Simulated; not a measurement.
# Dielectric response of CaSe (001) films

Aim: the electronic and static ε of rocksalt CaSe (001) from films of several thicknesses in a field.

Program: an electronic-structure code. Level of theory: plane-wave DFT, PBEsol, built-in PAW. Results are calculated unless marked as measured.

## Step 1: The starting structure

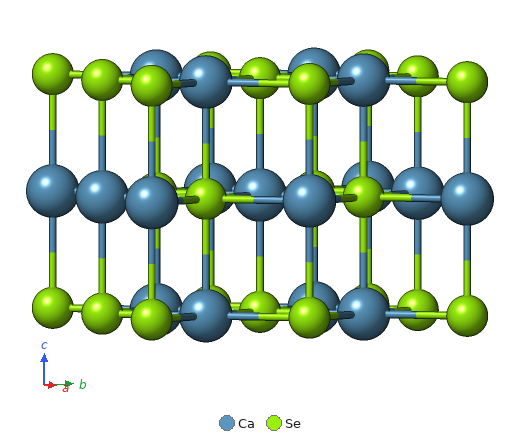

Start, viewed from the side, with the c axis up; calcium blue, selenium green. 2×2×1 cells are drawn. Some periodic images of atoms are drawn too.

The cell holds 6 atoms: 3 Ca and 3 Se. Cell: a = 4.186 Å, b = 4.186 Å, c = 23.920 Å, α = 90.0°, β = 90.0°, γ = 90.0°. It derives from CaSe (rocksalt CaSe). Vacuum lies along c.

## Step 2: Relaxation, 6 atoms, units 3

The structure is relaxed first, because levels and dipoles at a surface follow the positions of the outer atoms.

Contents of input.yaml:

```yaml
crystal:
  lattice:
    - [4.18607214, 0.0, 0.0]
    - [0.0, 4.18607214, 0.0]
    - [0.0, 0.0, 23.92]
  atoms:
    - { symbol: Ca, position: [0.5, 0.5, 0.3762541806] }
    - { symbol: Se, position: [0.0, 0.0, 0.3762541806] }
    - { symbol: Ca, position: [0.0, 0.0, 0.5] }
    - { symbol: Se, position: [0.5, 0.5, 0.5] }
    - { symbol: Ca, position: [0.5, 0.5, 0.6237458194] }
    - { symbol: Se, position: [0.0, 0.0, 0.6237458194] }
kpoints:
  mp_grid: { grid: [6, 6, 1] }
hamiltonian:
  xc: pbesol
scf:
  occupations: { method: fixed }
  convergence: { dr2_threshold: 1.0e-09 }
efield:
  axis: 3
  dipole_correction: true
  ramp_position: 0.97
  ramp_width: 0.06
relax:
  f_tol: 0.003
  max_steps: 100
output:
  write_potential: true
  write_density: true
  volumetric_format: npy
```

Run with:

```bash
$ dft run input.yaml --threads 4 --pin off --max-ram 8192MiB --backend cpu --events-out ev --progress --plain --runs-dir out
```

Numbers of over 12 decimals in the logs are rounded to 6 here.

Log:

```text
Engine: dft, aarch64-unknown-linux-gnu
Pseudopotentials: kind: paw
Pseudopotential: Ca, paw, valence charge 10, recommended cutoff 420 eV (normal), Ca.paw
Pseudopotential: Se, paw, valence charge 16, recommended cutoff 420 eV (normal), Se.paw
Functional definition: PBEsol
  exchange = pbesol_x
  correlation = pbesol_c
Crystal: 6 atoms, lattice volume = 419.155 Å³
Basis set: ecut = 420 eV, 8103 PW (Γ), exchange–correlation on 60×60×320 points (8 copies of the dense FFT grid, shifted against one another)
Bands: 47, of which v1, the nominal top of the filled ones, is band 39 counted from 1 (38 counted from 0)
Symmetry: 8 space group operations
k-points: 10 of 36
Non-local potential: Ca, projectors of the file, l = 0: 3, l = 1: 2, l = 2: 2
Non-local potential: Se, projectors of the file, l = 0: 2, l = 1: 2, l = 2: 3, l = 3: 1
PAW form: soft (Blöchl's): semilocal exchange-correlation on the pseudo side does not see the compensation charge
PAW frozen core: Ca, regenerated for the run's functional, and the local potential with it (the file was generated under x = pbe(κ = 0.804, μ = 0.219515), c = pbe(β = 0.066725))
PAW frozen core: Se, regenerated for the run's functional, and the local potential with it (the file was generated under x = pbe(κ = 0.804, μ = 0.219515), c = pbe(β = 0.066725))
PAW one-centre angular grid: Ca, 110 points (default); XC on 64 Gauss nodes
PAW one-centre angular grid: Se, 590 points (default); XC on 64 Gauss nodes
Initial density: superposition of atomic densities (neutral atoms: chi_scale 0, normalization atom), corrected by the library's trained network
Initial wavefunctions: pseudopotential atomic-orbital guess
Functional: x = pbesol(κ = 0.804, μ = 0.123457), c = pbesol(β = 0.046)
SCF iter   1: F=—  HF=-21665.081347 eV  |F-HF|=—  |Δ(HF+E_count)|=         —  Δρ=1.68e-3  dr2=2.48e-2  ethr=1.77e-3  p=0.000 e·Å  D=1.80e-14 V/Å  ΔV_dip=-0.00 eV  dr2_dipole=2.25e-10  V_vac-E_F(+/−)=4.37/4.37 eV  ⟨swp⟩=6.6  Hψ=1949  notcnv=0  defer=51
efield: sawtooth ramp at fractional position 0.9700 (set: `efield.ramp_position`, or a place that a band, a saddle search or an elastic batch's reference lends), width 0.0600; the density the first Hamiltonian is built on has a dipole p = 0.000 e·Å; the dipole correction subtracts the counter field D = 1.80e-14 V/Å, which shifts the + side's vacuum level by -0.00 eV against the − side's; the planar-averaged density in the ramp window peaks in size at 1.6e-5 e/Å³
preconditioner: auto → Resta (q_TF=auto, 2.061 Å⁻¹)  ε∞=2.2  [insulator: Δε(μ)=2.158 eV  Ē_g=8.111 eV  n_scr=58 (ndim 8)  ℏωp=8.9 eV  f_vac=0.596  ε∞_Penn≈2.2  vacuum switching on, ρ_ref=4.8e-3 e/Å³]
SCF iter   2: F=—  HF=-21665.075599 eV  |F-HF|=—  |Δ(HF+E_count)|=   5.75e-3  Δρ=7.78e-4  dr2=2.67e-3  ethr=3.18e-5  p=-0.000 e·Å  D=-3.49e-6 V/Å  ΔV_dip=0.00 eV  dr2_dipole=4.82e-11  V_vac-E_F(+/−)=4.38/4.38 eV  ⟨swp⟩=4.7  Hψ=1035  notcnv=0  defer=60
density mixer auto → msr1: gapped (density of states about μ 0.02 of a free-electron gas's, 58 screened modes)
SCF iter   3: F=—  HF=-21665.075864 eV  |F-HF|=—  |Δ(HF+E_count)|=   2.65e-4  Δρ=3.06e-4  dr2=4.49e-4  ethr=3.42e-6  p=-0.000 e·Å  D=-1.17e-6 V/Å  ΔV_dip=0.00 eV  dr2_dipole=2.80e-12  V_vac-E_F(+/−)=4.41/4.41 eV  ⟨swp⟩=3.4  Hψ=802  notcnv=0  defer=60
SCF iter   4: F=—  HF=-21665.076078 eV  |F-HF|=—  |Δ(HF+E_count)|=   2.14e-4  Δρ=8.10e-5  dr2=3.00e-5  ethr=5.76e-7  p=-0.000 e·Å  D=-2.00e-7 V/Å  ΔV_dip=0.00 eV  dr2_dipole=1.48e-13  V_vac-E_F(+/−)=4.42/4.42 eV  ⟨swp⟩=2.6  Hψ=561  notcnv=0  defer=60
SCF iter   5: F=—  HF=-21665.076091 eV  |F-HF|=—  |Δ(HF+E_count)|=   1.33e-5  Δρ=2.20e-5  dr2=3.25e-6  ethr=3.85e-8  p=-0.000 e·Å  D=-2.88e-7 V/Å  ΔV_dip=0.00 eV  dr2_dipole=1.40e-12  V_vac-E_F(+/−)=4.43/4.43 eV  ⟨swp⟩=2.0  Hψ=843  notcnv=0  defer=58
SCF iter   6: F=—  HF=-21665.076254 eV  |F-HF|=—  |Δ(HF+E_count)|=   1.62e-4  Δρ=6.81e-6  dr2=1.66e-7  ethr=4.16e-9  p=0.000 e·Å  D=6.34e-9 V/Å  ΔV_dip=-0.00 eV  dr2_dipole=1.31e-13  V_vac-E_F(+/−)=4.43/4.43 eV  ⟨swp⟩=2.0  Hψ=856  notcnv=0  defer=54
SCF iter   7: F=—  HF=-21665.076254 eV  |F-HF|=—  |Δ(HF+E_count)|=   3.93e-7  Δρ=1.86e-6  dr2=1.94e-8  ethr=2.12e-10  p=-0.000 e·Å  D=-1.58e-7 V/Å  ΔV_dip=0.00 eV  dr2_dipole=1.04e-12  V_vac-E_F(+/−)=4.43/4.43 eV  ⟨swp⟩=2.0  Hψ=565  notcnv=0  defer=54
SCF iter   8: F=—  HF=-21665.076254 eV  |F-HF|=—  |Δ(HF+E_count)|=   1.29e-8  Δρ=4.11e-7  dr2=1.29e-9  ethr=2.49e-11  p=0.000 e·Å  D=1.27e-7 V/Å  ΔV_dip=-0.00 eV  dr2_dipole=6.19e-13  V_vac-E_F(+/−)=4.43/4.43 eV  ⟨swp⟩=2.0  Hψ=836  notcnv=0  defer=54
SCF iter   9: F=-21665.076254 eV  HF=-21665.076254 eV  |F-HF|=2.55e-11  |Δ(HF+E_count)|=   1.14e-9  Δρ=1.66e-7  dr2=2.06e-10  ethr=1.28e-12  p=-0.000 e·Å  D=-1.94e-7 V/Å  ΔV_dip=0.00 eV  dr2_dipole=1.59e-12  V_vac-E_F(+/−)=4.43/4.43 eV  ⟨swp⟩=8.1  Hψ=2482  notcnv=0
SCF 1 converged in 9 iterations: F = -21665.076254 eV  dr2 = 2.06e-10
  greatest PAW one-centre occupation: 1.000 electrons in one spin orbital (limit 2), on the Se atom at site 3 (counted from 0), in its partial waves of l = 2
relax step   1: F+E_penalty+E_count = -21665.07625424 eV  Δ(F+E_penalty+E_count) = +0.000e0 eV  max|allowed force component| = 4.731e-1 eV/Å  Δτ_max = 0.0000 Å  (9 SCF iters, accepted)
Initial density: handed on by an earlier stage of this run
Initial wavefunctions: those handed on with the density
iter 1 solved again at ethr=1.39e-4 eV; its pass at ethr=3.10e-3 eV (dr2=1.09e-1 eV) is discarded
SCF iter   1: F=—  HF=-21665.071145 eV  |F-HF|=—  |Δ(HF+E_count)|=         —  Δρ=3.59e-3  dr2=1.11e-1  ethr=1.39e-4  p=-0.000 e·Å  D=-1.94e-7 V/Å  ΔV_dip=0.00 eV  dr2_dipole=9.32e-12  V_vac-E_F(+/−)=4.55/4.55 eV  ⟨swp⟩=1.7  Hψ=1831  notcnv=0  defer=59
efield: sawtooth ramp at fractional position 0.9700 (set: `efield.ramp_position`, or a place that a band, a saddle search or an elastic batch's reference lends), width 0.0600; the density the first Hamiltonian is built on has a dipole p = -0.000 e·Å; the dipole correction subtracts the counter field D = -1.94e-7 V/Å, which shifts the + side's vacuum level by +0.00 eV against the − side's; the planar-averaged density in the ramp window peaks in size at 1.2e-5 e/Å³
preconditioner: auto → Resta (q_TF=auto, 2.061 Å⁻¹)  ε∞=2.2  [insulator: Δε(μ)=2.167 eV  Ē_g=8.211 eV  n_scr=58 (ndim 8)  ℏωp=8.9 eV  f_vac=0.606  ε∞_Penn≈2.2  vacuum switching on, ρ_ref=4.9e-3 e/Å³]
[...]
SCF iter   6: F=—  HF=-21665.131825 eV  |F-HF|=—  |Δ(HF+E_count)|=   3.00e-6  Δρ=1.52e-5  dr2=9.60e-7  ethr=1.35e-8  p=0.000 e·Å  D=2.63e-7 V/Å  ΔV_dip=-0.00 eV  dr2_dipole=1.56e-12  V_vac-E_F(+/−)=4.76/4.76 eV  ⟨swp⟩=2.2  Hψ=619  notcnv=0  defer=52  κ⁻¹=6.7e-5(r=5)
SCF iter   7: F=—  HF=-21665.131990 eV  |F-HF|=—  |Δ(HF+E_count)|=   1.65e-4  Δρ=5.55e-6  dr2=1.03e-7  ethr=1.23e-9  p=-0.000 e·Å  D=-6.51e-8 V/Å  ΔV_dip=0.00 eV  dr2_dipole=7.86e-13  V_vac-E_F(+/−)=4.76/4.76 eV  ⟨swp⟩=2.0  Hψ=720  notcnv=0  defer=46  κ⁻¹=3.3e-6(r=6)
SCF iter   8: F=—  HF=-21665.131990 eV  |F-HF|=—  |Δ(HF+E_count)|=   1.38e-7  Δρ=9.77e-7  dr2=5.08e-9  ethr=1.32e-10  p=0.000 e·Å  D=2.52e-7 V/Å  ΔV_dip=-0.00 eV  dr2_dipole=1.42e-12  V_vac-E_F(+/−)=4.76/4.76 eV  ⟨swp⟩=2.0  Hψ=561  notcnv=0  defer=46  κ⁻¹=1.9e-7(r=7)
SCF iter   9: F=-21665.131990 eV  HF=-21665.131990 eV  |F-HF|=6.84e-10  |Δ(HF+E_count)|=   3.85e-9  Δρ=4.14e-7  dr2=5.87e-10  ethr=1.28e-12  p=-0.000 e·Å  D=-5.82e-8 V/Å  ΔV_dip=0.00 eV  dr2_dipole=8.37e-13  V_vac-E_F(+/−)=4.76/4.76 eV  ⟨swp⟩=8.0  Hψ=2616  notcnv=0
SCF 3 converged in 9 iterations: F = -21665.131990 eV  dr2 = 5.87e-10
relax step   3: F+E_penalty+E_count = -21665.13199044 eV  Δ(F+E_penalty+E_count) = -5.574e-2 eV  max|allowed force component| = 6.420e-2 eV/Å  Δτ_max = 0.0952 Å  (9 SCF iters, accepted)
[...]
relax step   4: F+E_penalty+E_count = -21665.13308483 eV  Δ(F+E_penalty+E_count) = -1.094e-3 eV  max|allowed force component| = 5.743e-3 eV/Å  Δτ_max = 0.0180 Å  (8 SCF iters, accepted)
SCF iter   1: F=—  HF=-21665.132934 eV  |F-HF|=—  |Δ(HF+E_count)|=         —  Δρ=1.90e-5  dr2=8.29e-6  ethr=4.44e-8  p=0.000 e·Å  D=3.86e-7 V/Å  ΔV_dip=-0.00 eV  dr2_dipole=1.04e-11  V_vac-E_F(+/−)=4.79/4.79 eV  ⟨swp⟩=3.5  Hψ=875  notcnv=0  defer=60
efield: sawtooth ramp at fractional position 0.9700 (set: `efield.ramp_position`, or a place that a band, a saddle search or an elastic batch's reference lends), width 0.0600; the density the first Hamiltonian is built on has a dipole p = 0.000 e·Å; the dipole correction subtracts the counter field D = 3.86e-7 V/Å, which shifts the + side's vacuum level by -0.00 eV against the − side's; the planar-averaged density in the ramp window peaks in size at 8.8e-6 e/Å³
preconditioner: auto → Resta (q_TF=auto, 2.061 Å⁻¹)  ε∞=2.2  [insulator: Δε(μ)=2.151 eV  Ē_g=8.118 eV  n_scr=58 (ndim 8)  ℏωp=8.9 eV  f_vac=0.601  ε∞_Penn≈2.2  vacuum switching on, ρ_ref=4.8e-3 e/Å³]
SCF iter   2: F=—  HF=-21665.132929 eV  |F-HF|=—  |Δ(HF+E_count)|=   5.31e-6  Δρ=1.06e-5  dr2=5.49e-7  ethr=1.06e-8  p=-0.000 e·Å  D=-3.12e-7 V/Å  ΔV_dip=0.00 eV  dr2_dipole=1.13e-12  V_vac-E_F(+/−)=4.78/4.78 eV  ⟨swp⟩=2.0  Hψ=636  notcnv=0  defer=55  κ⁻¹=1.0e0(r=1)
density mixer auto → broyden: gapped, where msr1 would fit the directions that read negative (density of states about μ 0.02 of a free-electron gas's, 58 screened modes)
SCF iter   3: F=—  HF=-21665.133093 eV  |F-HF|=—  |Δ(HF+E_count)|=   1.65e-4  Δρ=5.19e-6  dr2=1.53e-7  ethr=7.04e-10  p=-0.000 e·Å  D=-8.64e-8 V/Å  ΔV_dip=0.00 eV  dr2_dipole=3.07e-13  V_vac-E_F(+/−)=4.78/4.78 eV  ⟨swp⟩=2.0  Hψ=618  notcnv=0  defer=31  κ⁻¹=2.3e-2(r=2)
SCF iter   4: F=—  HF=-21665.133094 eV  |F-HF|=—  |Δ(HF+E_count)|=   5.30e-8  Δρ=1.48e-6  dr2=1.27e-8  ethr=1.96e-10  p=-0.000 e·Å  D=-2.62e-7 V/Å  ΔV_dip=0.00 eV  dr2_dipole=3.27e-13  V_vac-E_F(+/−)=4.78/4.78 eV  ⟨swp⟩=2.0  Hψ=564  notcnv=0  defer=31  κ⁻¹=1.2e-3(r=3)
SCF iter   5: F=—  HF=-21665.133094 eV  |F-HF|=—  |Δ(HF+E_count)|=   2.62e-8  Δρ=4.95e-7  dr2=1.22e-9  ethr=1.62e-11  p=-0.000 e·Å  D=-7.13e-8 V/Å  ΔV_dip=0.00 eV  dr2_dipole=4.02e-13  V_vac-E_F(+/−)=4.78/4.78 eV  ⟨swp⟩=2.0  Hψ=654  notcnv=0  defer=31  κ⁻¹=2.1e-4(r=4)
SCF iter   6: F=-21665.133094 eV  HF=-21665.133094 eV  |F-HF|=8.04e-10  |Δ(HF+E_count)|=   5.87e-9  Δρ=1.81e-7  dr2=1.27e-10  ethr=1.28e-12  p=-0.000 e·Å  D=-2.38e-7 V/Å  ΔV_dip=0.00 eV  dr2_dipole=2.10e-13  V_vac-E_F(+/−)=4.78/4.78 eV  ⟨swp⟩=7.3  Hψ=2382  notcnv=0
SCF 5 converged in 6 iterations: F = -21665.133094 eV  dr2 = 1.27e-10
relax step   5: F+E_penalty+E_count = -21665.13309354 eV  Δ(F+E_penalty+E_count) = -8.707e-6 eV  max|allowed force component| = 1.347e-4 eV/Å  Δτ_max = 0.0009 Å  (6 SCF iters, accepted)
NSCF: frozen V_eff on 10 k-points
the search or the solves at the SCF's close seem to have found levels that the self-consistency loop had missed (the run counts 2). By its estimate they hold under 1e-12 electrons; where the run keeps them, the occupations were computed again with them
WARN: The output density's exchange-correlation potential varies sharply where the density is thin. Do not read a vacuum level from v_tot or v_xc, or from such a field of the output density. On a cell that repeats whose density bears no net charge and no dipole along the vacuum's axis use v_es (v_loc + v_h of the components); under efield.dipole_correction with no amplitude use v_es + v_field, which holds any externa [...]
SCF converged after 6 iterations
Stability not checked: this state was not tested for a lower state beside it, because the mixer in use, unlike msr1, does not test its closes by its own steps (another_mixer; see scf.mixing.algorithm and scf.lower_state_search)
Free energy (F): -21665.133094 eV
Harris-Foulkes:  -21665.133094 eV  (|F-HF|=8.04e-10)
Internal energy: -21665.133094 eV  (E = F + TS)
E sigma→0 (E₀):  -21665.133094 eV
Fermi energy:    -0.436894 eV
Dipole field:    D = 0.000000 V/Å  (p = 0.000000 e·Å, saw-weighted, corrected)
Work function:   Φ+ = 4.7814 eV   Φ− = 4.7814 eV
Levels:          The Fermi level and band energies are counted from a zero that moves with the ramp; work functions are not
--- Per-component energies (eV) ---
  E_band       = -2108.415467
  E_kinetic    = 1191.669297
  E_local      = -62519.957358  (includes V_loc(G=0)·N_el)
  E_nonlocal   = -1587.220393
  E_hartree    = 30576.792824
  E_xc         = -719.898974
  E_vxc        = -808.418003  (∫ρ·V_xc dr)
  E_paw        = -8112.300087  (= ΣΔE_a)
  E_vpaw       = 461.928135  (= ΣTr[D̂ρ^β])
  E_aug_tail   = -0.001800  (compensation charges beyond the density's cutoff)
  E_efield     = 0.000000  (sawtooth field / dipole correction)
  E_vefield    = -0.000000  (∫n·V_field dr)
  E_ewald      = 19502.401664
  E_core_change = 3.381734  (= ΣΔE_core)
  E_smearing   = -0.000000  (= −TS)
  E_closure    = 0.000000  (closes the sum)
  Σ components = -21665.133094   (vs F -21665.133094, Δ=0.00e0)
--- Forces (eV/Å), atoms counted from 1 ---
  atom   1  Ca     0.00000000     0.00000000    -0.00011211
  atom   2  Se    -0.00000000     0.00000000     0.00013107
  atom   3  Ca    -0.00000000     0.00000000     0.00000259
  atom   4  Se    -0.00000000     0.00000000    -0.00000273
  atom   5  Ca     0.00000000     0.00000000     0.00011553
  atom   6  Se     0.00000000     0.00000000    -0.00013471
  max |Σ_I F_I| component: 3.65e-7 eV/Å
--- Band table (eV; the first three rows and the last of 10) ---
  k-point 0: bands = [... 35 lower, -0.6772, -0.6772, -0.4369, -0.4369, 1.7151, 2.3122, 2.5393, 3.0338, ... 4 higher]
  k-point 1: bands = [... 35 lower, -1.1672, -0.9051, -0.8631, -0.6892, 2.3459, 2.7840, 2.9376, 3.2775, ... 4 higher]
  k-point 2: bands = [... 35 lower, -1.3130, -1.1796, -1.1569, -1.1039, 3.1723, 3.3259, 3.6774, 3.9178, ... 4 higher]
  k-point 9: bands = [... 35 lower, -1.5756, -1.5756, -1.2390, -0.7961, 2.0693, 2.0693, 3.6552, 3.6552, ... 4 higher]
--- Relaxed structure (5 steps of the walk, 4 accepted, 0 SCFs on fresh bases) ---
  F+E_penalty+E_count = -21665.13309354 eV   max|allowed force component| = 1.347e-4 eV/Å
  atoms:
    - { symbol: Ca, position: [0.5, 0.5, 0.380952] }
    - { symbol: Se, position: [0, 0.0, 0.376064] }
    - { symbol: Ca, position: [0, 0.0, 0.500000] }
    - { symbol: Se, position: [0.5, 0.5, 0.500000] }
    - { symbol: Ca, position: [0.5, 0.5, 0.619048] }
    - { symbol: Se, position: [0, 0.0, 0.623936] }
```

Wall time 21 s (4 threads of Arm Neoverse V1, shared host); peak memory 0.79 GiB; 82 s of CPU time.

The steps of the relaxation:

```
step  energy less that of the first step (eV)  largest force component (eV/Å)
   1                                   0.0000                          0.4731
   2                                   0.0020                          0.5406
   3                                  -0.0557                          0.0642
   4                                  -0.0568                          0.0057
   5                                  -0.0568                          0.0001
```

Relaxation step 2 was tried and not accepted.

The run keeps the 8 symmetry operations that it works with, so distortions that break them were not tested.

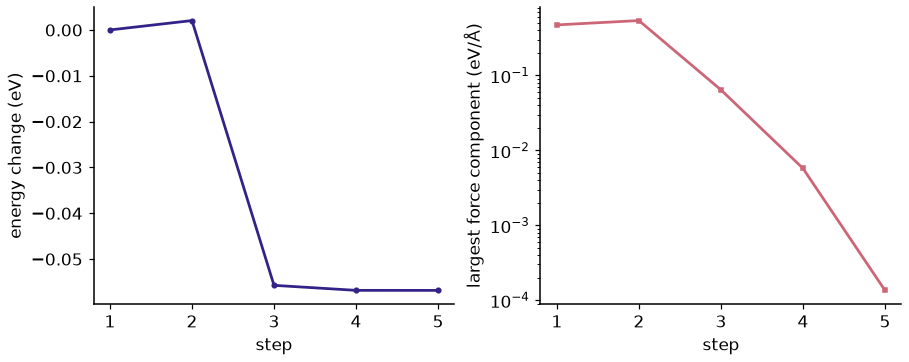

Energy and largest force along the relaxation.

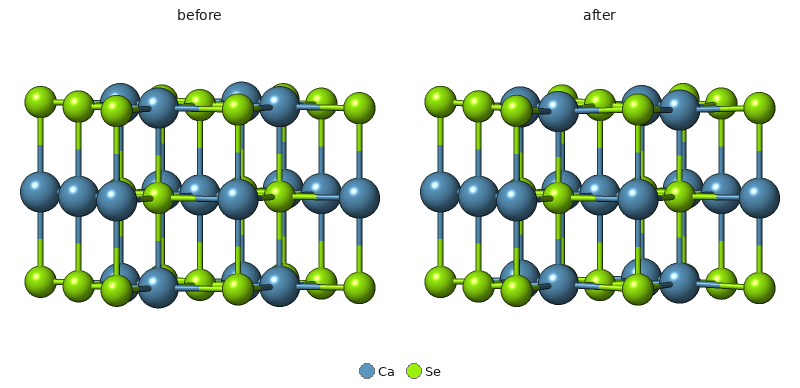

The structure before and after the relaxation, drawn at the same scale.

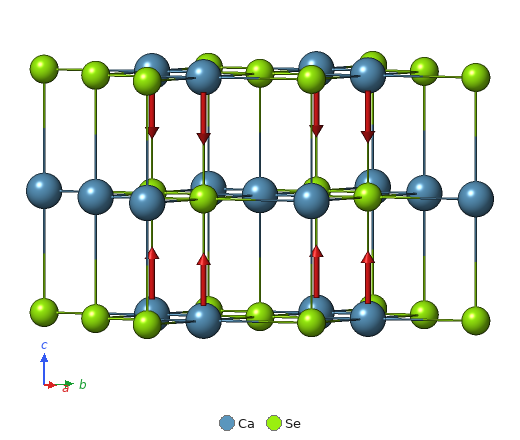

Displacements in the relaxation, exaggerated; the longest in the cell stands for 0.11 Å. 2×2×1 cells are drawn. Some periodic images of atoms are drawn too.

The atoms that moved most (Å):

```
atom     dx     dy      dz  length
 Ca5  0.000  0.000  -0.112   0.112
 Ca1  0.000  0.000   0.112   0.112
```

Final coordinates:

```xyz
6
Lattice="4.1861 0.0000 0.0000 0.0000 4.1861 0.0000 0.0000 0.0000 23.9200" Properties=species:S:1:pos:R:3
Ca    2.0930    2.0930    9.1124
Se    0.0000    0.0000    8.9954
Ca    0.0000    0.0000   11.9600
Se    2.0930    2.0930   11.9600
Ca    2.0930    2.0930   14.8076
Se    0.0000    0.0000   14.9246
```

This step gave:

- gap on the k-mesh: 2.152 eV
- dipole along the normal: 4.35e-7 e·Å
- ionisation energy, upper face: 4.781 eV
- electron affinity, upper face: 2.629 eV

Running mean over 2.96 Å of the planar mean; the ramp of the sawtooth is left out. Table of electron's electrostatic potential energy less the highest filled level by z:

```
z (Å)  electron's electrostatic potential energy less the highest filled level (eV)
    4                                                                          4.78
    6                                                                          4.69
    8                                                                        -0.466
   10                                                                         -2.24
   12                                                                         -2.16
   14                                                                         -2.21
   16                                                                        -0.170
   18                                                                          4.70
   20                                                                          4.78
```

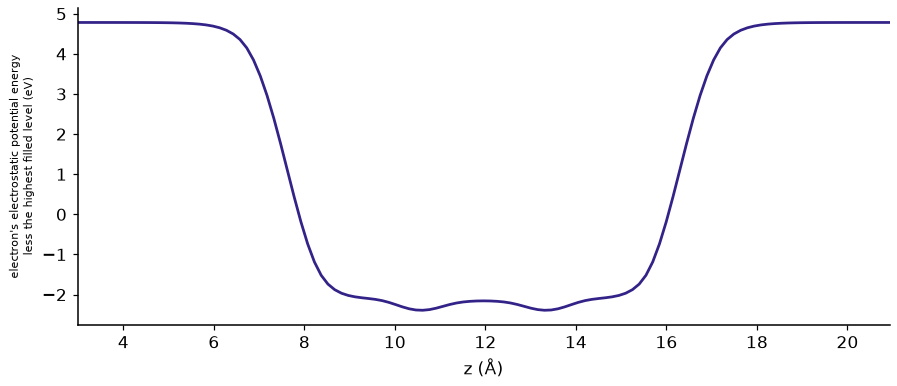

Electron's electrostatic potential energy less the highest filled level, plotted against z.

The relaxation took 5 steps and lowered the energy by 0.057 eV; the largest force on the free atoms ends at 1.4e-4 eV/Å.

The gap is 2.15 eV, with the valence edge 4.78 eV and the conduction edge 2.63 eV under the upper vacuum level.

(Continued in part 2 of 5.)

[Logs are printed without paths, hosts, clocks, repeated set-up lines and the standing remarks that a program may print on its own settings, such as how far it seeks lower states.]

[Hosts, paths, dates, database ids (printed as entryN), source tags and the programs' standing remarks are cut or masked in the printed files.]

[Maps of the electrostatic potential energy from the program leave out the sawtooth potential of an applied field or a dipole correction, so their vacuum need not be flat; planar profiles and work functions include it.]
